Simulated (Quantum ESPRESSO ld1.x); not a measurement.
**Atomic calculation, with input and output: Pa**

A free Pa atom in the configuration [Rn] 5f2 6d1 7s2. Computed at this level: non-relativistic Kohn-Sham, PW91, spin-unpolarised, spherical densities, point nucleus (Quantum ESPRESSO ld1.x 7.5).

Key numbers:

| quantity | value |
| --- | --- |
| outcome | converged |
| total energy | −25013.1688 hartree |
| kinetic energy | 25007.9363 hartree |
| electron–nucleus energy | −59335.7240 hartree |
| Hartree energy | 9744.0773 hartree |
| exchange–correlation energy | −429.458359 hartree |
| radius at density 0.001 e/bohr³ | 5.62 bohr |
| SCF iterations | 55 |
| hardware | 1 CPU thread, shared host |
| wall time | 1.4 s |

Remarks:

Relativity is left out, which matters for an atom this heavy.

The input:
```
 &input
    atom='Pa',
    iswitch=1,
    rel=0,
    dft='PW91',
    config='[Rn] 5f2 6d1 7s2',
    prefix='ld1',
    max_out_wfc=37,
    file_charge='ld1.rho',
 /
```

Log:
```
     Program LD1 v.7.5 starts

     --------------------------- All-electron run ----------------------------

     atomic number is 91.00
     dft =PW91   lsd =0 sic =0 latt =0  beta=0.20 tr2=1.0E-14
     Exchange-correlation= PW91
                           (   1   4   2   2   0   0   0)
     mesh =2015 r(mesh) =  99.59784 a.u. xmin = -7.00 dx = 0.00800
     1 Ry =  13.60569312 eV

     n l     nl                  e(Ry)          e(Ha)          e(eV)
     1 0     1S 1( 2.00)     -7217.4910     -3608.7455    -98198.9680
     2 0     2S 1( 2.00)     -1248.4103      -624.2052    -16985.4876
     2 1     2P 1( 6.00)     -1207.3337      -603.6668    -16426.6118
     3 0     3S 1( 2.00)      -313.0876      -156.5438     -4259.7732
     3 1     3P 1( 6.00)      -293.0490      -146.5245     -3987.1346
     4 0     4S 1( 2.00)       -78.2296       -39.1148     -1064.3673
     4 1     4P 1( 6.00)       -69.0292       -34.5146      -939.1907
     3 2     3D 1(10.00)      -255.5978      -127.7989     -3477.5855
     5 0     5S 1( 2.00)       -16.9488        -8.4744      -230.6001
     5 1     5P 1( 6.00)       -13.4327        -6.7163      -182.7606
     4 2     4D 1(10.00)       -51.8892       -25.9446      -705.9890
     6 0     6S 1( 2.00)        -2.5673        -1.2836       -34.9296
     5 2     5D 1(10.00)        -7.3220        -3.6610       -99.6212
     4 3     4F 1(14.00)       -28.1985       -14.0993      -383.6608
     6 1     6P 1( 6.00)        -1.5947        -0.7973       -21.6969
     5 3     5F 1( 2.00)        -0.6256        -0.3128        -8.5111
     6 2     6D 1( 1.00)        -0.2785        -0.1392        -3.7891
     7 0     7S 1( 2.00)        -0.2525        -0.1262        -3.4351

     final scf error:  4.9E-15 reached in  55 iterations

     Etot =  -50026.337532 Ry,  -25013.168766 Ha, -680642.996527 eV

     Ekin =   50015.872583 Ry,   25007.936291 Ha,  680500.613640 eV
     Encl = -118671.447906 Ry,  -59335.723953 Ha,-1614607.302675 eV
     Eh   =   19488.154509 Ry,    9744.077255 Ha,  265149.849785 eV
     Exc  =    -858.916718 Ry,    -429.458359 Ha,  -11686.157277 eV

     normalization and overlap integrals

     s(1S/1S) =  1.000000  <r> =   0.0166  <r2> =    0.0004  r(max) =   0.0111
     s(1S/2S) = -0.000000
     s(1S/3S) =  0.000000
     s(1S/4S) = -0.000000
     s(1S/5S) = -0.000000
     s(1S/6S) = -0.000000
     s(1S/7S) = -0.000000
     s(2S/2S) =  1.000000  <r> =   0.0696  <r2> =    0.0057  r(max) =   0.0599
     s(2S/3S) = -0.000000
     s(2S/4S) =  0.000000
     s(2S/5S) = -0.000000
     s(2S/6S) = -0.000000
     s(2S/7S) =  0.000000
     s(2P/2P) =  1.000000  <r> =   0.0587  <r2> =    0.0042  r(max) =   0.0464
     s(2P/3P) = -0.000000
     s(2P/4P) = -0.000000
     s(2P/5P) = -0.000000
     s(2P/6P) = -0.000000
     s(3S/3S) =  1.000000  <r> =   0.1734  <r2> =    0.0342  r(max) =   0.1616
     s(3S/4S) =  0.000000
     s(3S/5S) =  0.000000
     s(3S/6S) = -0.000000
     s(3S/7S) =  0.000000
     s(3P/3P) =  1.000000  <r> =   0.1645  <r2> =    0.0313  r(max) =   0.1515
     s(3P/4P) =  0.000000
     s(3P/5P) =  0.000000
     s(3P/6P) =  0.000000
     s(4S/4S) =  1.000000  <r> =   0.3711  <r2> =    0.1548  r(max) =   0.3539
     s(4S/5S) = -0.000000
     s(4S/6S) = -0.000000
     s(4S/7S) = -0.000000
     s(4P/4P) =  1.000000  <r> =   0.3708  <r2> =    0.1556  r(max) =   0.3510
     s(4P/5P) = -0.000000
     s(4P/6P) = -0.000000
     s(3D/3D) =  1.000000  <r> =   0.1426  <r2> =    0.0237  r(max) =   0.1183
     s(3D/4D) =  0.000000
     s(3D/5D) =  0.000000
     s(3D/6D) = -0.000000
     s(5S/5S) =  1.000000  <r> =   0.7709  <r2> =    0.6630  r(max) =   0.7328
     s(5S/6S) = -0.000000
     s(5S/7S) =  0.000000
     s(5P/5P) =  1.000000  <r> =   0.8054  <r2> =    0.7269  r(max) =   0.7566
     s(5P/6P) = -0.000000
     s(4D/4D) =  1.000000  <r> =   0.3676  <r2> =    0.1552  r(max) =   0.3373
     s(4D/5D) = -0.000000
     s(4D/6D) = -0.000000
     s(6S/6S) =  1.000000  <r> =   1.7209  <r2> =    3.3047  r(max) =   1.5670
     s(6S/7S) =  0.000000
     s(5D/5D) =  1.000000  <r> =   0.9013  <r2> =    0.9213  r(max) =   0.8131
     s(5D/6D) = -0.000000
     s(4F/4F) =  1.000000  <r> =   0.3560  <r2> =    0.1481  r(max) =   0.2874
     s(4F/5F) = -0.000000
     s(6P/6P) =  1.000000  <r> =   1.9385  <r2> =    4.2234  r(max) =   1.7249
     s(5F/5F) =  1.000000  <r> =   1.3726  <r2> =    2.2973  r(max) =   1.0337
     s(6D/6D) =  1.000000  <r> =   3.0161  <r2> =   10.7502  r(max) =   2.3190
     s(7S/7S) =  1.000000  <r> =   4.7341  <r2> =   25.2621  r(max) =   4.1253

     ------------------------ End of All-electron run ------------------------
```

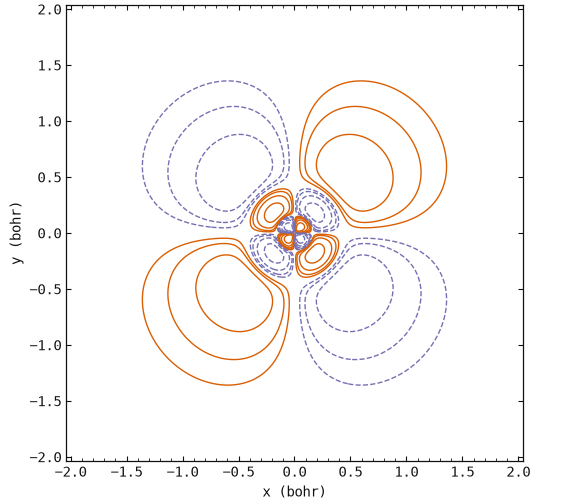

Figure 1. The 5d(xy) orbital. The radial function comes from the spherical calculation and is multiplied by a real spherical harmonic; the overall sign is chosen so that the largest lobe of P(r) is positive. In the xy plane through the nucleus, contours of ψ are drawn, solid for positive and dashed for negative values, each about twice the one before. It has the nodal planes xz and yz and 2 radial nodes, at r = 0.162 and 0.438 bohr. The outermost maximum of P² lies at 0.813 bohr, ⟨r⟩ = 0.901 bohr, 90 % of the charge lies within 1.31 bohr, and the eigenvalue is −99.6 eV, with 10 electrons in the shell.

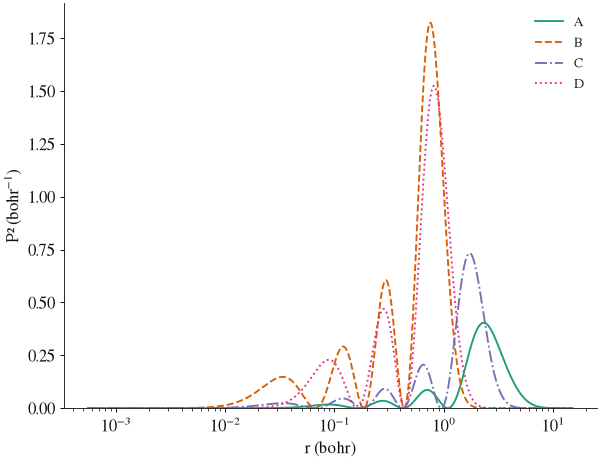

Figure 2. The radial probability densities P² of 5d, 6d, 6p and 5p. A is 6d; B is 5p; C is 6p; D is 5d. 5p: outer maximum at 0.757 bohr, ⟨r⟩ = 0.805 bohr, 3 nodes, eigenvalue −182.8 eV; 5d: outer maximum at 0.813 bohr, ⟨r⟩ = 0.901 bohr, 2 nodes, eigenvalue −99.6 eV; 6p: outer maximum at 1.72 bohr, ⟨r⟩ = 1.94 bohr, 4 nodes, eigenvalue −21.7 eV; 6d: outer maximum at 2.32 bohr, ⟨r⟩ = 3.02 bohr, 3 nodes, eigenvalue −3.79 eV.
